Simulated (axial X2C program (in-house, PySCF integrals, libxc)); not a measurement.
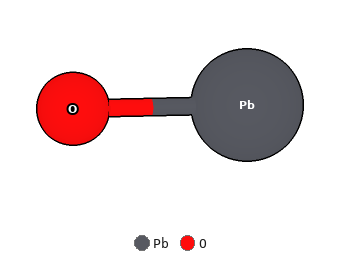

**Figure 1.** The molecule at the reference distance of 1.909 Å.

## PbO: relativistic diatomic calculation

System: PbO, single determinant with Ω = 1 (not the lowest found).
Method: PBE0, two-component X2C with atomic mean-field Coulomb and Gaunt terms, Pb dyall-cv3z, O dyall-av3z (cores contracted) (axial X2C program (in-house, PySCF integrals, libxc)).

The input:
```
{"zs": [82, 8], "q": 0, "bas": ["dyall-cv3z", "dyall-av3z"], "levels": ["PBE0", "HF", "BP86"], "cc": true, "r0": 1.92, "thr": -1.0, "nmax": 90, "npts": 10, "nst": 2, "ntry": 6}
```

The line is the task of a batch: nuclear charges, charge, bases, the levels to run, a first guess of the distance and further settings. This report covers PBE0 with spin-orbit coupling. The log is that of the reference distance 1.909 Å.

Hardware: 1 thread of AMD EPYC (Zen 5), 64 GiB of memory available, shared host.

The run was one of a batch that the task file lists, launched with:
```bash
python <driver script> task.json out
```

Log:
```
two-component X2C + atomic mean field  PBE0
basis functions 216  fitting functions 1142  grid points 5077
iter        total energy     max residual
   1     -20966.700713776     1.84e+01
   2     -20967.186854732     1.93e-01
   3     -20967.187082166     4.50e-02
   4     -20967.188281181     4.81e-02
   5     -20967.188347322     7.67e-03
   6     -20967.188388512     8.79e-03
   7     -20967.188392094     3.55e-03
   8     -20967.188392988     4.22e-04
   9     -20967.188393007     2.87e-04
  10     -20967.188393010     3.28e-06
converged
one-electron -29023.77372726  Coulomb 8298.46286807  exact exchange -99.32614820  xc functional -304.19763160  nuclear repulsion 181.84402848  atomic mean-field constant -20.19778250
```

The points of the curve:

| R (Å) | E (hartree) | dipole (D; origin at the first atom, positive when the second is positive) | highest filled (eV) | lowest empty (eV) |
| --- | --- | --- | --- | --- |
| 1.661 | −20967.074728 | −0.15 | −4.37 | −6.14 |
| 1.737 | −20967.126057 | −0.64 | −4.49 | −5.72 |
| 1.794 | −20967.153569 | −1.00 | −4.58 | −5.42 |
| 1.852 | −20967.173818 | −1.36 | −4.67 | −5.14 |
| 1.909 | −20967.188393 | −1.71 | −4.76 | −4.87 |
| 1.976 | −20967.199765 | −2.12 | −4.87 | −4.58 |
| 2.043 | −20967.206495 | −2.51 | −4.97 | −4.30 |
| 2.128 | −20967.210140 | −3.00 | −5.10 | −3.99 |
| 2.233 | −20967.209305 | −3.57 | −5.25 | −3.66 |

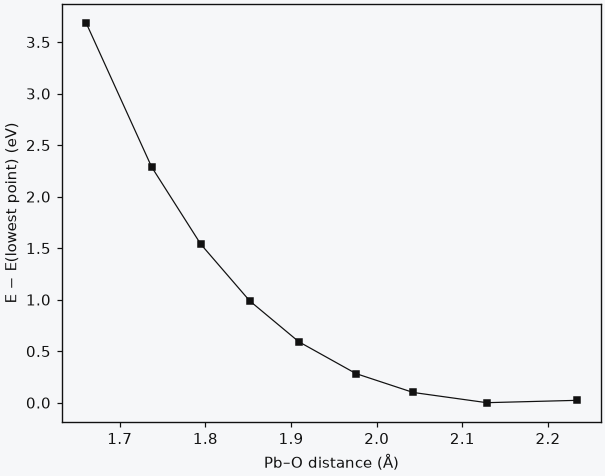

**Figure 2.** Energy at 9 bond lengths, for one set of occupations held fixed; the line joins the points. The lowest point is at 2.13 Å; the points are too few or too rough near it for spectroscopic constants. The lowest point lies 1.93 eV below Pb + O.

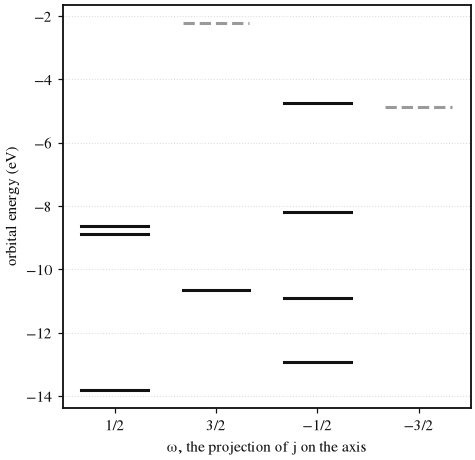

**Figure 3.** Orbital energies near the frontier at 1.91 Å, filled (solid) and empty (dashed). The highest filled spinor (−1/2; 80 % Pb p, 10 % O p) lies at −4.76 eV, the lowest empty one (−3/2; 80 % O p, 15 % Pb p) at −4.87 eV.

Key numbers:

| quantity | value |
| --- | --- |
| outcome | converged |
| wall time | 13 s |
| peak memory | 0.69 GiB |

Notes:

Limits: 9 of the 10 points asked for were kept; at some distances an empty level lies below a filled one, since the occupations are held fixed.
